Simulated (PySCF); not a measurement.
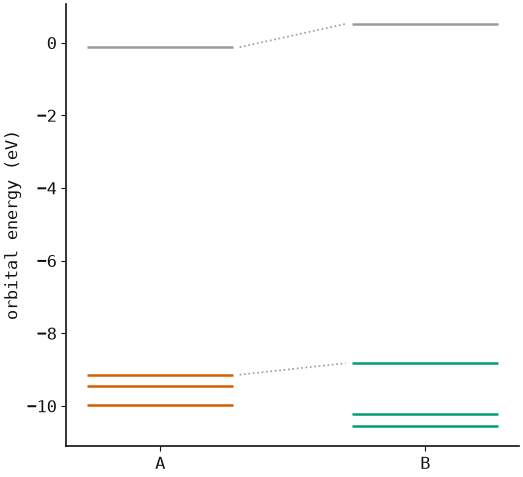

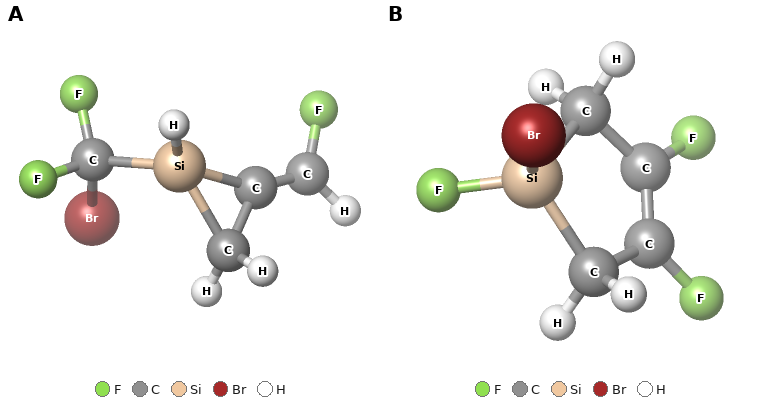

Related molecules: A is C₄H₄BrF₃Si, SMILES F/C=C1/C[Si@@H]1C(F)(F)Br; B is C₄H₄BrF₃Si, SMILES FC1=C(F)C[Si](F)(Br)C1. Frontier orbital energies, CAM-B3LYP/def2-SVPD with PySCF, at a GFN2-xTB geometry (no frequency check); drawn are at most three filled levels and, in grey, the LUMO with any level within 0.03 eV of it; dotted lines join the HOMOs and the LUMOs.

What does the change do to the frontier levels?

Answer. From A to B the HOMO rises by 0.32 eV and the LUMO rises by 0.64 eV, so the separation goes from 9.02 to 9.34 eV.

Limits of at least one run: empty levels above zero depend strongly on the basis; one conformer of a flexible molecule; spin-orbit coupling is left out, and with Br it can shift these levels and split any degenerate set; the tight-binding geometry is rougher than a DFT one and adds to the error.

Timing: of two timed runs behind this (TDDFT CAM-B3LYP/def2-SVPD; inputs of 13 atoms), the shorter took 2.5 min of wall time and the longer 2.6 min, on one thread of Arm Neoverse N1. The hosts were shared, so the times are rough.
